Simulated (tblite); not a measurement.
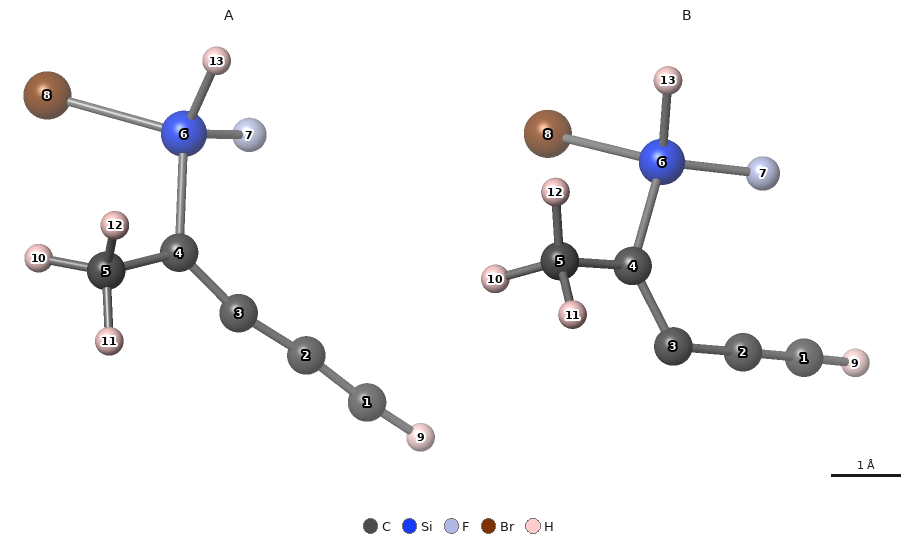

Two geometries of C$_{5}$H$_{5}$BrFSi (multiplicity 2), drawn at one scale. One is the start of a relaxation, the other its converged end. Style: ball-and-stick. Shown from a free direction.

All numbers below come from GFN2-xTB geometry optimisation, gas phase in tblite. 

Which one is relaxed?

Structure A is the relaxed one. Over 142 geometry steps the energy falls by 0.991 eV. The atom that moves furthest after the best rigid fit is H9 (1.30 Å). Largest moves by element: H 1.30 Å, F 1.10 Å, Br 1.07 Å, C 0.81 Å, Si 0.51 Å. Among the contacts that change: C2–C3 1.415 → 1.315 Å, Si6–F7 1.686 → 1.601 Å, C4–Si6 1.815 → 1.891 Å, Si6–H13 1.488 → 1.445 Å. Bond angles that change, for instance: C2–C3–C4 118.0° → 164.1°, C3–C4–C5 117.2° → 124.1°, C1–C2–C3 179.6° → 173.5°. Among other motions, groups turn about C4–C5 by about 30°, C4–Si6 by about 25°. Cost: 1.7 s on 1 thread of Arm Neoverse N1, on a shared host.
